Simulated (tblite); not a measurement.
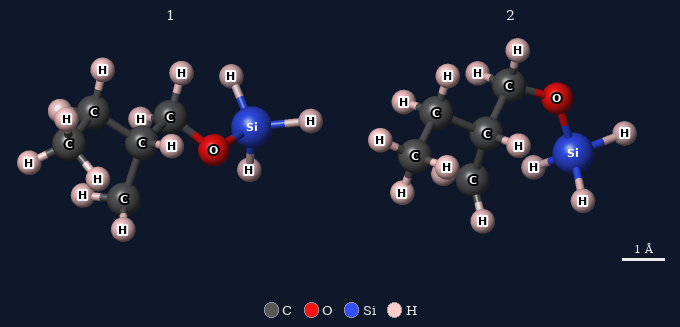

Two geometries of C5H13OSi (multiplicity 2), drawn at one scale. One is the start of a relaxation, the other its converged end. A ball-and-stick model, seen from a free direction.

Method: GFN2-xTB geometry optimisation, gas phase in tblite 0.8.0. 

Which one is relaxed?

Structure 2 is the relaxed one. An H atom moves most after the best rigid fit: 2.41 Å. By element the largest moves are H 2.41 Å, O 1.27 Å, Si 0.85 Å, C 0.79 Å. Among the contacts that change: O–Si 1.712 → 1.621 Å, C–C 1.481 → 1.547 Å, C–C 1.525 → 1.470 Å, C–H 1.116 → 1.075 Å. Among the angles between lasting bonds that change: C–O–Si 114.2° → 129.3°, O–Si–H 112.5° → 97.5°, C–C–H 108.2° → 118.9°. Groups turn about C–O by about 140°, C–C by about 55°, O–Si by about 50°. The energy falls by 126.7 kJ/mol in 254 geometry steps. The run took 1.4 s on 1 thread of Arm Neoverse V2, with other jobs on the host.
